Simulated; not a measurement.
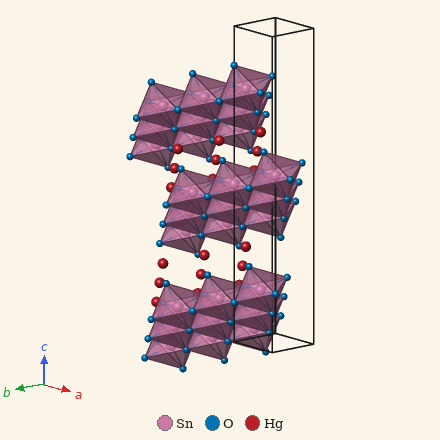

Polyhedra are drawn about Sn (bonds: O–Sn below 2.3 Å); other atoms are plain spheres.

SnHgO2 (space group R-3m, No. 166): coordinates from a relaxation with DFT LDA, scalar-relativistic, plane waves, PAW; the starting structure was generated, so it need not be a known form of this composition.

Sharing among the drawn polyhedra:

```csv
site,polyhedron,corner-sharing neighbours,edge-sharing,face-sharing,bond (Å)
Sn,SnO6 octahedron,0,6,0,2.09
```

They form layers of edge-sharing octahedra parallel to (001).

Timing: the LDA cell relaxation behind this (4 atoms in its input) needed 92 s on one thread (processor not recorded). The program was a development build.
